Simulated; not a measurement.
```yaml
crystal:
  periodic: [false, false, false]
  atoms:
    - {symbol: C, position_ang: [-0.705200, 0.741400, -0.099000]}
    - {symbol: Te, position_ang: [0.862300, -0.338400, -1.156800]}
    - {symbol: O, position_ang: [1.572400, -1.184000, 0.453200]}
    - {symbol: H, position_ang: [-1.454500, 0.075800, 0.293200]}
    - {symbol: H, position_ang: [-1.169800, 1.426000, -0.777300]}
    - {symbol: H, position_ang: [-0.252800, 1.317400, 0.694200]}
    - {symbol: H, position_ang: [1.132700, -2.025800, 0.634300]}
basis:
  gaussian: {orbitals: def2-TZVPP}
hamiltonian: {xc: {name: BLYP}, dispersion: d4}
output: {forces: true}
```

Geometry: atoms displaced at random (about 0.015 Å) from a stationary point of GFN2-xTB.

Describe the molecule in this file.

It has 7 atoms: 1 carbon, 4 hydrogen, 1 oxygen and 1 tellurium (CH4OTe). As SMILES it reads `C[Te]O`. It has no ring. Coordination: 1 C tetrahedral; 1 Te bent; 1 O bent.

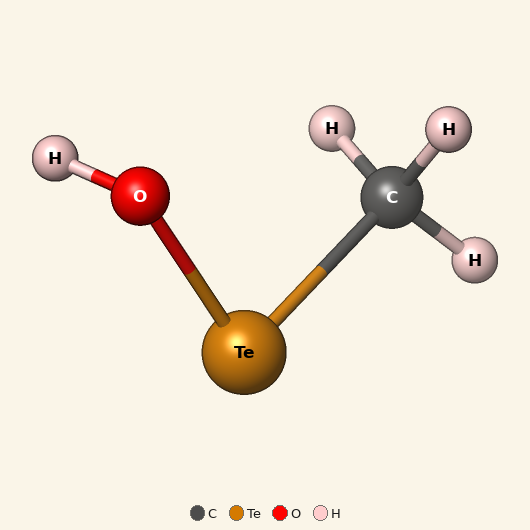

The picture comes from a calculation with the program.

The BLYP-D4/def2-TZVPP run behind this (7 atoms in its input) took 1.3 s of wall time on 4 threads (processor not recorded). The program was a development build.
